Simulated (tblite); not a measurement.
**Energy and gradient calculation, with input and output: C2H4F2O**

The run: energy and gradient calculation of C2H4F2O, SMILES CC(O)(F)F. Method and program: GFN1-xTB, U-SCC (tblite 0.8.0).

The geometry comes from this level: GFN2-xTB.

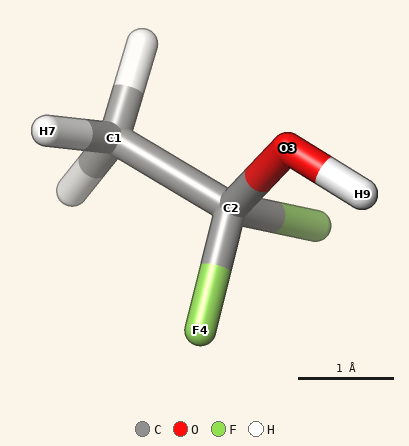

Figure 1. The structure (stick view, seen at a tilt; atoms are numbered from 1 in the order of the input). Bond lengths as drawn: C–C 1.51 Å, C–F 1.37 Å, C–H 1.09 Å, C–O 1.34 Å and H–O 0.97 Å.

## Results in brief

- outcome: converged
- total energy: −21.400543 hartree
- basis functions: 28
- largest force: 0.476 eV/Å
- HOMO: −13.89 eV
- LUMO: −4.01 eV
- dipole moment: 0.95 D
- hardware: 1 thread of Intel Xeon @ 2.50GHz (Skylake/Cascade Lake), 189 GiB of memory available, shared host
- peak memory: 0.067 GiB

## The input (calc.py)
```python
import json
import numpy as np
from tblite.interface import Calculator

symbols = ["C", "C", "O", "F", "F", "H", "H", "H", "H"]
numbers = np.array([6, 6, 8, 9, 9, 1, 1, 1, 1])
positions = np.array([  # bohr
    [-1.887685, -0.276297, -0.588347],
    [0.862773, 0.248839, -0.027325],
    [1.537765, -0.524323, 2.286380],
    [2.383228, -0.854345, -1.821375],
    [1.384281, 2.776745, -0.316454],
    [-3.040985, 0.705095, 0.795442],
    [-2.212302, -2.296698, -0.458750],
    [-2.330202, 0.391967, -2.478055],
    [3.303128, -0.170982, 2.608465],
])

calculator = Calculator("GFN1-xTB", numbers, positions, charge=0, uhf=0)
calculator.set("accuracy", 0.1)
calculator.add("spin-polarization", 1.0)
result = calculator.singlepoint()

print(f"E(total): {result.get('energy'):.8f} Eh")
eps = np.atleast_2d(result.get("orbital-energies")) * 27.211386
occ = np.atleast_2d(result.get("orbital-occupations"))
filled = occ.sum(axis=0) if eps.shape[0] == 1 else occ[0]
homo = np.nonzero(filled > 0.5)[0].max()
print("  MO   occupation   energy/eV")
for i in range(max(0, homo - 4), min(eps.shape[1], homo + 5)):
    print(f"{i + 1:4d} {filled[i]:10.4f} {eps[0, i]:12.4f}")
mu = result.get("dipole") * 2.541746
print(f"|mu|: {np.linalg.norm(mu):.4f} D, components " + " ".join(f"{c:.4f}" for c in mu))
q = result.get("charges")
g = result.get("gradient")
print("atom     charge      dE/dx        dE/dy        dE/dz   (Eh/bohr)")
for i, s in enumerate(symbols):
    print(f"{s:<2}{i + 1:<3} {q[i]:9.4f} {g[i, 0]:12.7f} {g[i, 1]:12.7f} {g[i, 2]:12.7f}")
print(f"gradient norm {np.linalg.norm(g):.6f} Eh/bohr")
out = {k: np.asarray(result.get(k)).tolist() for k in ("energy", "gradient", "charges", "dipole", "orbital-energies", "orbital-occupations")}
out.update(symbols=symbols, positions=(positions * 0.529177210903).tolist())
json.dump(out, open("results.json", "w"))
```

Launched with:
```bash
python calc.py
```

## The program's output
```
------------------------------------------------------------
  cycle        total energy    energy error   density error
------------------------------------------------------------
      1     -21.11675776765  -2.1224976E+01   4.3623710E-01
      2     -21.39595227107  -2.7919450E-01   2.1414371E-01
      3     -21.40035945736  -4.4071863E-03   9.5916484E-02
      4     -21.40037538543  -1.5928071E-05   1.0405738E-02
      5     -21.40053087630  -1.5549086E-04   1.8383247E-03
      6     -21.40053647026  -5.5939631E-06   1.2061662E-03
      7     -21.40054276706  -6.2968041E-06   2.2730465E-04
      8     -21.40054298761  -2.2055062E-07   5.3591702E-05
      9     -21.40054299144  -3.8304790E-09   4.7467471E-05
     10     -21.40054300182  -1.0377281E-08   1.4719536E-06
------------------------------------------------------------

 total:                                   0.015 sec
E(total): -21.40054300 Eh
  MO   occupation   energy/eV
  12     1.0000     -14.7594
  13     1.0000     -14.7485
  14     1.0000     -14.5686
  15     1.0000     -14.5186
  16     1.0000     -13.8885
  17     0.0000      -4.0142
  18     0.0000      -3.5855
  19     0.0000      -2.3099
  20     0.0000      -2.2902
|mu|: 0.9459 D, components -0.2733 -0.4078 0.8085
atom     charge      dE/dx        dE/dy        dE/dz   (Eh/bohr)
C 1     -0.1031   -0.0034833   -0.0019538    0.0014911
C 2      0.6405   -0.0056790   -0.0040074    0.0061075
O 3     -0.5294   -0.0004362    0.0010869   -0.0029169
F 4     -0.2909    0.0042426    0.0011568   -0.0034684
F 5     -0.2908    0.0036320    0.0034374   -0.0025025
H 6      0.0650    0.0008396   -0.0005633   -0.0006875
H 7      0.0651    0.0004028    0.0014631    0.0000431
H 8      0.0623    0.0005139   -0.0000472    0.0005620
H 9      0.3813   -0.0000325   -0.0005726    0.0013716
gradient norm 0.013524 Eh/bohr
```

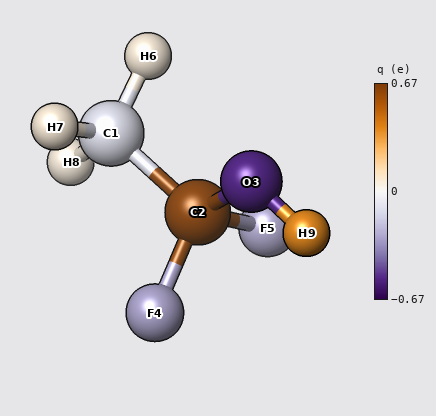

Figure 2. Mulliken charges, as the colour of each atom (ball-and-stick view, seen at a tilt; atoms are numbered from 1 in the order of the input). By element: C −0.10 to +0.64, O −0.53, F −0.29 and H +0.06 to +0.38 e.

The tblite run behind this (9 atoms in its input) took 0.37 s on one thread of Intel Xeon at 2.5 GHz (Skylake/Cascade Lake). The machine was shared with other jobs.
